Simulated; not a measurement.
## Lattice dynamics of RbPt (built on the sites of a database entry of LiPt)

Wanted: phonon frequencies of RbPt (built on the sites of a database entry of LiPt) and what follows from them.

Method: DFT PBEsol, scalar-relativistic, plane waves, PAW.

The structure was built from a prototype and need not be the compound's stable phase.

## Step 1: Starting point

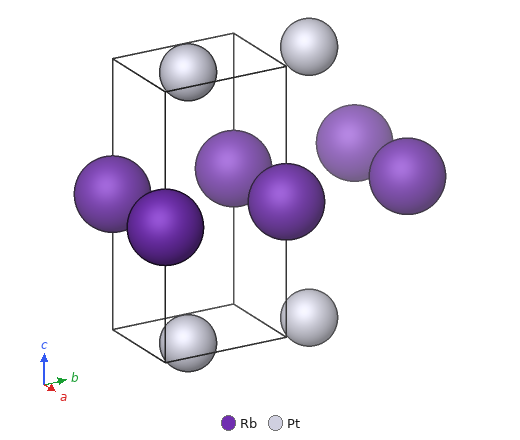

Start, viewed slightly off an axis; rubidium purple, platinum light grey. 1×2×1 cells are drawn. Some periodic images of atoms are drawn too.

Coordinates:

```cif
data_structure
_symmetry_space_group_name_H-M 'P 1'
_symmetry_Int_Tables_number 1
_cell_length_a 3.6082
_cell_length_b 3.6082
_cell_length_c 5.5895
_cell_angle_alpha 90.000
_cell_angle_beta 90.000
_cell_angle_gamma 120.000
_cell_volume 63.02
loop_
_atom_site_label
_atom_site_type_symbol
_atom_site_fract_x
_atom_site_fract_y
_atom_site_fract_z
_atom_site_occupancy
Rb1 Rb 0.00000 0.00000 0.50000 1
Pt2 Pt 0.66667 0.33333 0.00000 1
```

## Step 2: Relaxation

Harmonic phonons are second derivatives at a point where the forces vanish, and they are wanted at zero stress, so atoms and cell are relaxed first.

File input.yaml:

```yaml
crystal:
  lattice:
    - [3.6082, 0.0, 0.0]
    - [-1.8041, 3.12479, 0.0]
    - [0.0, 0.0, 5.58954]
  atoms:
    - { symbol: Rb, position: [0.0, 0.0, 0.5] }
    - { symbol: Pt, position: [0.6666666667, 0.3333333333, 0.0] }
kpoints:
  mp_grid: { grid: [15, 15, 8] }
hamiltonian:
  xc: pbesol
scf:
  occupations: { method: gaussian, width: 0.1 }
output:
  forces: true
  stress: true
  eigenvalues: true
relax:
  adjacent_minimum: "off"
  f_tol: 0.005
  max_steps: 80
  cell: { stress_tol: 0.05 }
```

On the command line:

```bash
> dft run input.yaml --threads 8 --pin off --max-ram 14336MiB --backend cpu --events-out ev --progress --plain --runs-dir out
```

Numbers of over 12 decimals in the logs are rounded to 6 here.

The program printed:

```text
Engine: dft, x86_64-unknown-linux-gnu
Pseudopotentials: kind: paw
Pseudopotential: Rb, paw, valence charge 9, recommended cutoff 420 eV (normal), Rb.paw
Pseudopotential: Pt, paw, valence charge 18, recommended cutoff 420 eV (normal), Pt.paw
Functional definition: PBEsol
  exchange = pbesol_x
  correlation = pbesol_c
Crystal: 2 atoms, lattice volume = 63.021 Å³
Basis set: ecut = 420 eV, 1219 PW (Γ), exchange–correlation on 50×50×80 points (8 copies of the dense FFT grid, shifted against one another)
Bands: 18, of which v1, the nominal top of the filled ones, is band 14 counted from 1 (13 counted from 0)
Symmetry: 12 space group operations
Space group: P-6m2 (ITA 187), of the structure as read, at distance tolerance 4.0e-5 Å
k-points: 135 of 1800 (time reversal used)
Non-local potential: Rb, projectors of the file, l = 0: 3, l = 1: 2, l = 2: 2
Non-local potential: Pt, projectors of the file, l = 0: 3, l = 1: 2, l = 2: 2, l = 3: 1
PAW form: soft (Blöchl's): semilocal exchange-correlation on the pseudo side does not see the compensation charge
PAW frozen core: Rb, regenerated for the run's functional, and the local potential with it (the file was generated under x = pbe(κ = 0.804, μ = 0.219515), c = pbe(β = 0.066725))
PAW frozen core: Pt, regenerated for the run's functional, and the local potential with it (the file was generated under x = pbe(κ = 0.804, μ = 0.219515), c = pbe(β = 0.066725))
PAW one-centre angular grid: Rb, 110 points (default); XC on 64 Gauss nodes
PAW one-centre angular grid: Pt, 590 points (default); XC on 64 Gauss nodes
Initial density: superposition of atomic densities (neutral atoms: chi_scale 0, normalization atom), corrected by the library's trained network
Initial wavefunctions: pseudopotential atomic-orbital guess
Functional: x = pbesol(κ = 0.804, μ = 0.123457), c = pbesol(β = 0.046)
SCF iter   1: F=—  HF=-15599.063471 eV  |F-HF|=—  |Δ(HF+E_count)|=         —  Δρ=3.70e-3  dr2=9.15e-3  ethr=1.77e-3  ⟨swp⟩=6.3  Hψ=13462  notcnv=0
preconditioner: auto → Kerker (q_TF=auto, 2.369 Å⁻¹)  [metal: Δε(μ)=0.016 eV  Ē_g=8.765 eV  σ=0.100 eV  W_gap=0.09  n_scr=22 (ndim 8)  ℏωp=19.3 eV  f_vac=0.009  D(μ)=1.68/eV (n_scr^D=8)]
SCF iter   2: F=—  HF=-15599.062657 eV  |F-HF|=—  |Δ(HF+E_count)|=   8.14e-4  Δρ=2.11e-3  dr2=3.32e-3  ethr=3.39e-5  ⟨swp⟩=2.0  Hψ=4546  notcnv=0
SCF iter   3: F=—  HF=-15599.062075 eV  |F-HF|=—  |Δ(HF+E_count)|=   5.81e-4  Δρ=3.89e-4  dr2=6.16e-5  ethr=1.23e-5  ⟨swp⟩=2.0  Hψ=3100  notcnv=0
SCF iter   4: F=—  HF=-15599.062068 eV  |F-HF|=—  |Δ(HF+E_count)|=   7.30e-6  Δρ=1.28e-4  dr2=1.97e-5  ethr=2.28e-7  ⟨swp⟩=2.0  Hψ=4087  notcnv=0
SCF iter   5: F=—  HF=-15599.062068 eV  |F-HF|=—  |Δ(HF+E_count)|=   1.76e-7  Δρ=5.45e-5  dr2=4.54e-6  ethr=7.30e-8  ⟨swp⟩=1.0  Hψ=2387  notcnv=0
SCF iter   6: F=—  HF=-15599.062068 eV  |F-HF|=—  |Δ(HF+E_count)|=   6.93e-8  Δρ=2.38e-5  dr2=1.15e-6  ethr=1.68e-8  ⟨swp⟩=1.0  Hψ=2388  notcnv=0
SCF iter   7: F=—  HF=-15599.062068 eV  |F-HF|=—  |Δ(HF+E_count)|=   2.15e-7  Δρ=9.79e-6  dr2=1.71e-7  ethr=4.24e-9  ⟨swp⟩=1.3  Hψ=2435  notcnv=0
SCF iter   8: F=-15599.062068 eV  HF=-15599.062068 eV  |F-HF|=1.29e-10  |Δ(HF+E_count)|=   3.86e-8  Δρ=1.68e-6  dr2=1.80e-9  ethr=3.70e-10  ⟨swp⟩=6.0  Hψ=8843  notcnv=0
SCF 1 converged in 8 iterations: F = -15599.062068 eV  dr2 = 1.80e-9
  greatest PAW one-centre occupation: 1.000 electrons in one spin orbital (limit 2), on the Pt atom at site 1 (counted from 0), in its partial waves of l = 0
relax step   1: F+E_penalty+E_count = -15599.06206759 eV  Δ(F+E_penalty+E_count) = +0.000e0 eV  max|allowed force component| = 9.252e-18 eV/Å  Δτ_max = 0.0000 Å  P = -6.829 GPa  Ω = 63.021 Å³  (8 SCF iters, dr2 threshold 1.00e-7 eV, accepted)
Crystal: 2 atoms, lattice volume = 54.443 Å³
Basis set: ecut = 420 eV, 1085 PW (Γ), exchange–correlation on 50×50×80 points (8 copies of the dense FFT grid, shifted against one another)
Initial density: handed on by an earlier stage of this run
Initial wavefunctions: those handed on with the density
iter 1 solved again at ethr=1.38e-3 eV; its pass at ethr=3.10e-3 eV (dr2=3.72e-1 eV) is discarded
SCF iter   1: F=—  HF=-15599.478069 eV  |F-HF|=—  |Δ(HF+E_count)|=         —  Δρ=1.84e-2  dr2=3.74e-1  ethr=1.38e-3  ⟨swp⟩=1.0  Hψ=16629  notcnv=0
preconditioner: auto → Kerker (q_TF=auto, 2.427 Å⁻¹)  [metal: Δε(μ)=0.017 eV  Ē_g=9.066 eV  σ=0.100 eV  W_gap=0.10  n_scr=22 (ndim 8)  ℏωp=20.7 eV  f_vac=0.000  D(μ)=1.70/eV (n_scr^D=10)]
SCF iter   2: F=—  HF=-15599.414788 eV  |F-HF|=—  |Δ(HF+E_count)|=   6.33e-2  Δρ=4.97e-3  dr2=2.20e-2  ethr=1.38e-3  ⟨swp⟩=2.0  Hψ=3542  notcnv=0
SCF iter   3: F=—  HF=-15599.411463 eV  |F-HF|=—  |Δ(HF+E_count)|=   3.32e-3  Δρ=2.80e-3  dr2=1.19e-2  ethr=8.13e-5  ⟨swp⟩=1.0  Hψ=2896  notcnv=0
SCF iter   4: F=—  HF=-15599.407518 eV  |F-HF|=—  |Δ(HF+E_count)|=   3.95e-3  Δρ=8.09e-4  dr2=1.51e-3  ethr=4.40e-5  ⟨swp⟩=2.3  Hψ=3299  notcnv=0
SCF iter   5: F=—  HF=-15599.406960 eV  |F-HF|=—  |Δ(HF+E_count)|=   5.58e-4  Δρ=3.50e-4  dr2=7.44e-5  ethr=5.61e-6  ⟨swp⟩=2.2  Hψ=3277  notcnv=0
SCF iter   6: F=—  HF=-15599.406971 eV  |F-HF|=—  |Δ(HF+E_count)|=   1.08e-5  Δρ=1.14e-4  dr2=8.15e-6  ethr=2.76e-7  ⟨swp⟩=2.5  Hψ=3955  notcnv=0
SCF iter   7: F=—  HF=-15599.406972 eV  |F-HF|=—  |Δ(HF+E_count)|=   8.02e-7  Δρ=1.89e-5  dr2=2.33e-7  ethr=3.02e-8  ⟨swp⟩=2.3  Hψ=3564  notcnv=0
SCF iter   8: F=-15599.406972 eV  HF=-15599.406972 eV  |F-HF|=1.21e-8  |Δ(HF+E_count)|=   1.33e-7  Δρ=6.06e-6  dr2=3.03e-8  ethr=7.41e-10  ⟨swp⟩=6.0  Hψ=10530  notcnv=0
SCF 2 converged in 8 iterations: F = -15599.406972 eV  dr2 = 3.03e-8
relax step   2: F+E_penalty+E_count = -15599.40697175 eV  Δ(F+E_penalty+E_count) = -3.449e-1 eV  max|allowed force component| = 4.626e-18 eV/Å  Δτ_max = 0.0000 Å  P = -5.585 GPa  Ω = 54.443 Å³  energy of the carried Pulay correction = +6.899e-4 eV  (8 SCF iters, dr2 threshold 2.00e-7 eV, accepted)
Crystal: 2 atoms, lattice volume = 48.468 Å³
Basis set: ecut = 420 eV, 965 PW (Γ), exchange–correlation on 50×50×80 points (8 copies of the dense FFT grid, shifted against one another)
iter 1 solved again at ethr=1.05e-3 eV; its pass at ethr=3.10e-3 eV (dr2=2.83e-1 eV) is discarded
SCF iter   1: F=—  HF=-15599.691317 eV  |F-HF|=—  |Δ(HF+E_count)|=         —  Δρ=1.73e-2  dr2=2.83e-1  ethr=1.05e-3  ⟨swp⟩=1.0  Hψ=16806  notcnv=0
preconditioner: auto → Kerker (q_TF=auto, 2.475 Å⁻¹)  [metal: Δε(μ)=0.022 eV  Ē_g=9.483 eV  σ=0.100 eV  W_gap=0.12  n_scr=10 (ndim 8)  ℏωp=22.0 eV  f_vac=0.000  D(μ)=1.46/eV (n_scr^D=8)]
SCF iter   2: F=—  HF=-15599.641948 eV  |F-HF|=—  |Δ(HF+E_count)|=   4.94e-2  Δρ=4.82e-3  dr2=1.98e-2  ethr=1.05e-3  ⟨swp⟩=2.0  Hψ=3533  notcnv=0
SCF iter   3: F=—  HF=-15599.638683 eV  |F-HF|=—  |Δ(HF+E_count)|=   3.26e-3  Δρ=2.59e-3  dr2=8.70e-3  ethr=7.34e-5  ⟨swp⟩=1.0  Hψ=2759  notcnv=0
SCF iter   4: F=—  HF=-15599.635966 eV  |F-HF|=—  |Δ(HF+E_count)|=   2.72e-3  Δρ=7.64e-4  dr2=1.07e-3  ethr=3.22e-5  ⟨swp⟩=1.9  Hψ=2755  notcnv=0
SCF iter   5: F=—  HF=-15599.635555 eV  |F-HF|=—  |Δ(HF+E_count)|=   4.11e-4  Δρ=5.21e-4  dr2=1.29e-4  ethr=3.95e-6  ⟨swp⟩=2.1  Hψ=3376  notcnv=0
SCF iter   6: F=—  HF=-15599.635539 eV  |F-HF|=—  |Δ(HF+E_count)|=   1.66e-5  Δρ=1.01e-4  dr2=7.00e-6  ethr=4.77e-7  ⟨swp⟩=2.1  Hψ=4095  notcnv=0
SCF iter   7: F=—  HF=-15599.635539 eV  |F-HF|=—  |Δ(HF+E_count)|=   8.05e-8  Δρ=2.56e-5  dr2=3.81e-7  ethr=2.59e-8  ⟨swp⟩=2.1  Hψ=3304  notcnv=0
SCF iter   8: F=-15599.635539 eV  HF=-15599.635539 eV  |F-HF|=9.84e-9  |Δ(HF+E_count)|=   3.94e-9  Δρ=5.30e-6  dr2=2.01e-8  ethr=7.41e-10  ⟨swp⟩=6.1  Hψ=10873  notcnv=0
SCF 3 converged in 8 iterations: F = -15599.635539 eV  dr2 = 2.01e-8
relax step   3: F+E_penalty+E_count = -15599.63553854 eV  Δ(F+E_penalty+E_count) = -2.286e-1 eV  max|allowed force component| = 1.388e-17 eV/Å  Δτ_max = 0.0000 Å  P = -3.578 GPa  Ω = 48.468 Å³  energy of the carried Pulay correction = +1.253e-3 eV  (8 SCF iters, dr2 threshold 2.00e-7 eV, accepted)
[...]
relax step   4: F+E_penalty+E_count = -15599.76717856 eV  Δ(F+E_penalty+E_count) = -1.316e-1 eV  max|allowed force component| = 4.163e-17 eV/Å  Δτ_max = 0.0000 Å  P = -0.261 GPa  Ω = 43.925 Å³  energy of the carried Pulay correction = +1.738e-3 eV  (8 SCF iters, dr2 threshold 2.00e-7 eV, accepted)
[...]
relax step   5: F+E_penalty+E_count = -15599.77449391 eV  Δ(F+E_penalty+E_count) = -7.315e-3 eV  max|allowed force component| = 3.469e-17 eV/Å  Δτ_max = 0.0000 Å  P = -0.080 GPa  Ω = 43.458 Å³  energy of the carried Pulay correction = +1.805e-3 eV  (7 SCF iters, dr2 threshold 2.00e-7 eV, accepted)
[...]
relax step   6: F+E_penalty+E_count = -15599.77564724 eV  Δ(F+E_penalty+E_count) = -1.153e-3 eV  max|allowed force component| = 3.701e-17 eV/Å  Δτ_max = 0.0000 Å  P = +0.026 GPa  Ω = 43.464 Å³  energy of the carried Pulay correction = +1.799e-3 eV  (5 SCF iters, dr2 threshold 2.00e-7 eV, accepted)
Basis set: ecut = 420 eV, 859 PW (Γ), exchange–correlation on 48×48×80 points (8 copies of the dense FFT grid, shifted against one another)
Initial wavefunctions: pseudopotential atomic-orbital guess (no wavefunctions were taken with the density)
iter 1 solved again at ethr=3.21e-6 eV; its pass at ethr=3.10e-3 eV (dr2=8.66e-4 eV) is discarded
SCF iter   1: F=—  HF=-15599.774129 eV  |F-HF|=—  |Δ(HF+E_count)|=         —  Δρ=4.33e-4  dr2=1.04e-5  ethr=3.21e-6  ⟨swp⟩=3.2  Hψ=19715  notcnv=0
preconditioner: auto → Kerker (q_TF=auto, 2.520 Å⁻¹)  [metal: Δε(μ)=0.008 eV  Ē_g=10.054 eV  σ=0.100 eV  W_gap=0.04  n_scr=10 (ndim 8)  ℏωp=23.2 eV  f_vac=0.000  D(μ)=1.29/eV (n_scr^D=4)]
SCF iter   2: F=—  HF=-15599.774134 eV  |F-HF|=—  |Δ(HF+E_count)|=   5.05e-6  Δρ=2.24e-4  dr2=2.60e-6  ethr=3.87e-8  ⟨swp⟩=2.2  Hψ=4061  notcnv=0
SCF iter   3: F=—  HF=-15599.774134 eV  |F-HF|=—  |Δ(HF+E_count)|=   1.14e-7  Δρ=1.64e-5  dr2=9.87e-8  ethr=9.62e-9  ⟨swp⟩=2.1  Hψ=3980  notcnv=0
SCF iter   4: F=—  HF=-15599.774134 eV  |F-HF|=—  |Δ(HF+E_count)|=   4.48e-9  Δρ=4.72e-6  dr2=1.17e-8  ethr=3.65e-10  ⟨swp⟩=2.6  Hψ=3859  notcnv=0
SCF iter   5: F=—  HF=-15599.774134 eV  |F-HF|=—  |Δ(HF+E_count)|=   1.01e-9  Δρ=1.11e-6  dr2=2.51e-9  ethr=4.33e-11  ⟨swp⟩=2.6  Hψ=3377  notcnv=0
SCF iter   6: F=—  HF=-15599.774134 eV  |F-HF|=—  |Δ(HF+E_count)|=  7.73e-10  Δρ=5.25e-7  dr2=2.18e-10  ethr=9.28e-12  ⟨swp⟩=2.5  Hψ=3530  notcnv=0
SCF iter   7: F=-15599.774134 eV  HF=-15599.774134 eV  |F-HF|=3.64e-12  |Δ(HF+E_count)|=  4.18e-11  Δρ=1.33e-7  dr2=7.33e-12  ethr=1.00e-12  ⟨swp⟩=5.2  Hψ=12056  notcnv=0
SCF 7 converged in 7 iterations: F = -15599.774134 eV  dr2 = 7.33e-12
relax step   7: F+E_penalty+E_count = -15599.77413387 eV  Δ(F+E_penalty+E_count) = +1.513e-3 eV  max|allowed force component| = 3.701e-17 eV/Å  Δτ_max = 0.0000 Å  P = +0.016 GPa  Ω = 43.464 Å³  stress off target by 3.11e-2 GPa  SCF on the basis re-selected at this cell (its energy is not comparable with the rows above)  (7 SCF iters)
basis re-selected at this cell: Δ(F+E_penalty+E_count) = +1.513e-3 eV, ΔP = -0.010 GPa vs the last step (what re-selecting the basis moved, of the pressure what is left beyond the Pulay correction that the steps carried, after the strain that the cell walked since its last selection, with what the two solves' SCF thresholds leave and, on support functions, any second-order correction that the steps lacked; it is no measure of the basis error at this ecutwfc). The dense FFT grid was sized anew with the basis: this SCF ran on 24×24×40 points, the steps before it on 25×25×40, so part of this shift can come from that change (see relax.cell in the input reference). [rest of the remark cut]
SCF converged after 7 iterations
Free energy (F): -15599.774134 eV
Harris-Foulkes:  -15599.774134 eV  (|F-HF|=3.64e-12)
Internal energy: -15599.767681 eV  (E = F + TS)
E sigma→0 (E₀):  -15599.770907 eV
Entropy (-TS):   -0.006453 eV (-3.227 meV/atom)
Fermi energy:    14.003394 eV
--- Per-component energies (eV) ---
  E_band       = -288.543257
  E_kinetic    = 833.978735
  E_local      = -2730.851551  (includes V_loc(G=0)·N_el)
  E_nonlocal   = 379.262771
  E_hartree    = 999.561721
  E_xc         = -390.260981
  E_vxc        = -439.621531  (∫ρ·V_xc dr)
  E_paw        = -11886.240993  (= ΣΔE_a)
  E_vpaw       = -330.435432  (= ΣTr[D̂ρ^β])
  E_aug_tail   = 0.000183  (compensation charges beyond the density's cutoff)
  E_ewald      = -2805.628218
  E_core_change = 0.410652  (= ΣΔE_core)
  E_smearing   = -0.006453  (= −TS)
  E_closure    = 0.000000  (closes the sum)
  Σ components = -15599.774134   (vs F -15599.774134, Δ=0.00e0)
--- Forces (eV/Å), atoms counted from 1 ---
  atom   1  Rb     0.00000000     0.00000000     0.00000000
  atom   2  Pt     0.00000000     0.00000000     0.00000000
  max |Σ_I F_I| component: 2.59e-16 eV/Å
--- Stress (GPa, compression-positive) ---
        0.031126       0.000000      -0.000000
        0.000000       0.031126      -0.000000
       -0.000000      -0.000000      -0.012976
  P = ⅓ Tr σ = 0.0164 GPa (0.164 kbar)
--- Band table (eV; the first three rows and the last of 135) ---
  k-point 0: bands = [... 10 lower, 11.7554, 11.7554, 12.9831, 12.9831, 15.9251, 16.8318, 19.7473, 19.7473]
  k-point 1: bands = [... 10 lower, 11.7523, 11.7523, 12.9833, 12.9833, 15.6525, 16.7127, 19.7729, 19.7729]
  k-point 2: bands = [... 10 lower, 11.7450, 11.7450, 12.9835, 12.9835, 14.8530, 16.5616, 19.8375, 19.8375]
  k-point 134: bands = [... 10 lower, 11.4160, 11.5382, 11.7147, 15.9840, 16.5384, 18.6610, 19.6529, 20.3717]
--- Relaxed structure (6 steps of the walk, 6 accepted, 1 SCFs on fresh bases) ---
  F+E_penalty+E_count = -15599.77413387 eV   max|allowed force component| = 3.701e-17 eV/Å   (the final SCF, on the basis selected at the relaxed cell)
  cell:  # Å, volume = 43.4639 Å³
    - [3.041059, -6.296506737550518e-17, 0]
    - [-1.520530, 2.633635, 0]
    - [0, 0, 5.426850]
  atoms:
    - { symbol: Rb, position: [-2.775557561562892e-17, 0, 0.500000] }
    - { symbol: Pt, position: [0.666667, 0.333333, 0.0] }
```

The job ended after 7.3 s (8 threads of Intel Xeon 6975P-C (Granite Rapids), shared host; peak memory 0.62 GiB).

Relaxation path:

| step | energy less that of the first step (eV) | largest force component (eV/Å) | pressure (GPa) | volume (Å³) |
| --- | --- | --- | --- | --- |
| 1 | 0.0000 | 0.0000 | -6.83 | 63.02 |
| 2 | -0.3449 | 0.0000 | -5.58 | 54.44 |
| 3 | -0.5735 | 0.0000 | -3.58 | 48.47 |
| 4 | -0.7051 | 0.0000 | -0.26 | 43.92 |
| 5 | -0.7124 | 0.0000 | -0.08 | 43.46 |
| 6 | -0.7136 | 0.0000 | 0.03 | 43.46 |
| 7* | -0.7121 | 0.0000 | 0.02 | 43.46 |

Relaxation steps marked * repeat the geometry before them on a plane-wave basis chosen anew for their cell, so energy and pressure can jump there.

The run keeps the 12 symmetry operations that it works with, so distortions that break them were not tested.

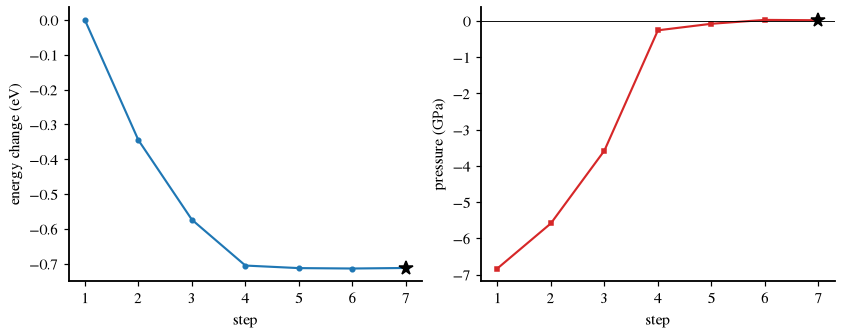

Energy and pressure along the relaxation. Stars mark steps on a basis chosen anew.

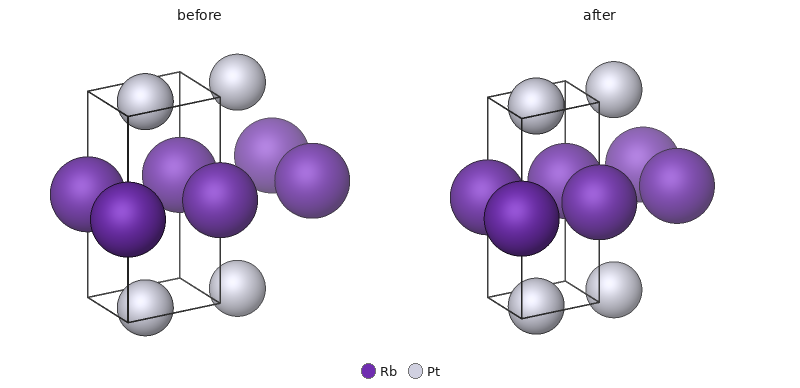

The structure before and after the relaxation, drawn at the same scale.

| cell as run | before | after | change |
| --- | --- | --- | --- |
| a (Å) | 3.608 | 3.041 | -15.7 % |
| b (Å) | 3.608 | 3.041 | -15.7 % |
| c (Å) | 5.590 | 5.427 | -2.9 % |
| volume (Å³/atom) | 31.51 | 21.73 | -31.0 % |

The relaxed structure:

```xyz
2
Lattice="3.0411 0.0000 0.0000 -1.5205 2.6336 0.0000 0.0000 0.0000 5.4268" Properties=species:S:1:pos:R:3 pbc="T T T"
Rb    0.0000    0.0000    2.7134
Pt    1.5205    0.8779    0.0000
```

This step gave:

```yaml
pressure: 0.01643 GPa
volume_per_atom: 21.73 Å³
gap_on_the_k_mesh: 0 eV
```

In this step the volume went from 31.51 to 21.73 Å³/atom.

## Step 3: Bringing the structure to rest

The relaxation is repeated from its end on the same settings, as a check that it has come to rest.

input.yaml, as its differences from that of step 2:

```diff
@@ -2,5 +2,5 @@
   lattice:
-    - [3.6082, 0.0, 0.0]
-    - [-1.8041, 3.12479, 0.0]
-    - [0.0, 0.0, 5.58954]
+    - [3.0410594397, 0.0, 0.0]
+    - [-1.5205297199, 2.6336347292, 0.0]
+    - [0.0, 0.0, 5.4268497434]
   atoms:
```

The program printed:

```text
[...]
Crystal: 2 atoms, lattice volume = 43.464 Å³
Basis set: ecut = 420 eV, 859 PW (Γ), exchange–correlation on 48×48×80 points (8 copies of the dense FFT grid, shifted against one another)
Bands: 18, of which v1, the nominal top of the filled ones, is band 14 counted from 1 (13 counted from 0)
Symmetry: 12 space group operations
[...]
k-points: 135 of 1800 (time reversal used)
[...]
k-point 134: bands = [... 10 lower, 11.4160, 11.5382, 11.7147, 15.9840, 16.5384, 18.6610, 19.6529, 20.3717]
--- Relaxed structure (1 steps of the walk, 1 accepted, 1 SCFs on fresh bases) ---
[...]
cell:  # Å, volume = 43.4639 Å³
    - [3.041059, 2.8867610081157158e-11, 0.0]
    - [-1.520530, 2.633635, 0.0]
    - [0.0, 0.0, 5.4268497434]
  atoms:
    - { symbol: Rb, position: [-2.7755575615628914e-17, 0.0, 0.5] }
    - { symbol: Pt, position: [0.666667, 0.333333, 0.0] }
[key lines of the parts left out:]
SCF converged after 4 iterations
Free energy (F): -15599.774134 eV
Fermi energy:    14.003394 eV
P = ⅓ Tr σ = 0.0164 GPa (0.164 kbar)
```

It took 1.7 s on 8 threads; peak memory 0.56 GiB.

Little changed from the start: no atom moved by 0.005 Å and no cell edge by 0.1 %.

Numbers from this step:

```yaml
pressure: 0.01641 GPa
```

In this step the volume went from 21.73 to 21.73 Å³/atom.

## Step 4: Tight relaxation

Phonons need a cell at rest on their own settings, so the relaxation is repeated with tight tolerances on forces and stress on the k mesh and occupations of the first response run.

input.yaml, the sections that differ from step 3:

```yaml
scf:
  occupations: { method: methfessel_paxton, width: 0.2 }
relax:
  adjacent_minimum: "off"
  f_tol: 0.001
  max_steps: 60
  cell: { stress_tol: 0.01 }
# crystal, kpoints, hamiltonian, output: as in step 3
```

The program printed:

```text
[...]
Crystal: 2 atoms, lattice volume = 43.464 Å³
Basis set: ecut = 420 eV, 859 PW (Γ), exchange–correlation on 48×48×80 points (8 copies of the dense FFT grid, shifted against one another)
Bands: 18, of which v1, the nominal top of the filled ones, is band 14 counted from 1 (13 counted from 0)
Symmetry: 12 space group operations
[...]
k-points: 135 of 1800 (time reversal used)
[...]
k-point 134: bands = [... 10 lower, 11.4124, 11.5349, 11.7112, 15.9784, 16.5352, 18.6569, 19.6492, 20.3659]
--- Relaxed structure (2 steps of the walk, 2 accepted, 1 SCFs on fresh bases) ---
[...]
cell:  # Å, volume = 43.4709 Å³
    - [3.041516, 2.8871942860192792e-11, 0.0]
    - [-1.520758, 2.634030, 0.0]
    - [0.0, 0.0, 5.426102]
  atoms:
    - { symbol: Rb, position: [-2.7755575615628914e-17, 0, 0.500000] }
    - { symbol: Pt, position: [0.666667, 0.333333, 0.0] }
[key lines of the parts left out:]
SCF converged after 8 iterations
Free energy (F): -15599.772865 eV
Fermi energy:    13.993795 eV
P = ⅓ Tr σ = 0.0017 GPa (0.017 kbar)
```

Wall time 2.5 s (8 threads); peak memory 0.56 GiB.

Little changed from the start: no atom moved by 0.005 Å and no cell edge by 0.1 %.

Numbers from this step:

```
pressure        : 0.001658 GPa
volume per atom : 21.74 Å³
```

The forces vanish by symmetry and the pressure is 0.002 GPa, within the tolerances set. The cell now holds 21.74 Å³/atom.

(Part 1 of 2 ends here.)

[Logs are printed without paths, hosts, clocks, repeated set-up lines and the standing remarks that a program may print on its own settings, such as how far it seeks lower states.]

[Hosts, paths, dates, database ids (printed as entryN), source tags and the programs' standing remarks are cut or masked in the printed files.]
